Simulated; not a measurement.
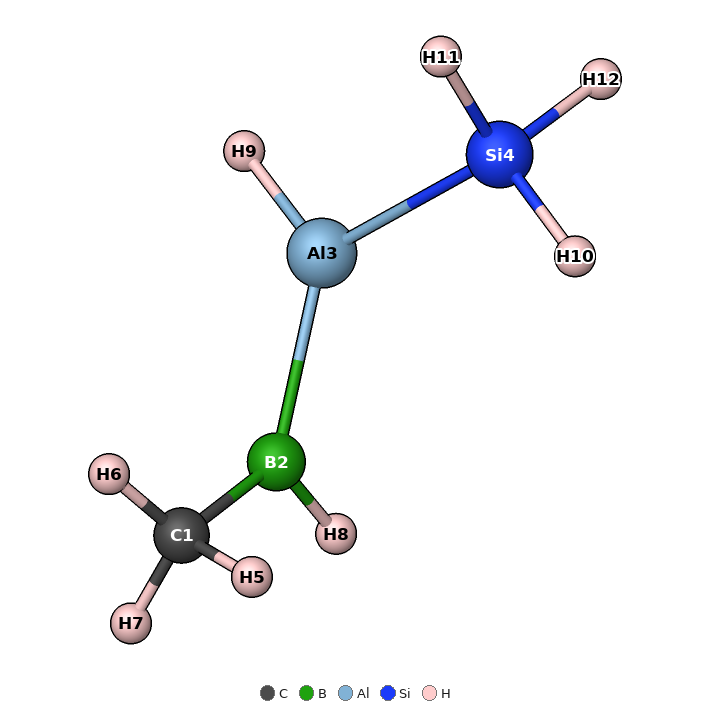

Sticks follow a distance rule. Harmonic vibrations computed with RKS PBE0-D4/def2-TZVP at a stationary point of the same level.

Q: Is this a minimum or a saddle point?

A: A minimum: no imaginary frequency, and the lowest mode lies at 34 cm⁻¹.

Q: How many vibrational modes are there, and where do they lie?

A: 30 modes: 34, 56, 95, 131, 165, 344, 351, 403, 453, 514, 566, 604, 782, 813, 861, 933, 942, 1029, 1107, 1295, 1417, 1468, 1876, 2183, 2191, 2198, 2530, 2984, 3078, 3130 cm⁻¹.

Cost: the PBE0-D4/def2-TZVP vibrational analysis behind this (12 atoms in its input) took 9.1 min of wall time on 2 threads of AMD EPYC 7571. The host was shared, and the program was a development build.
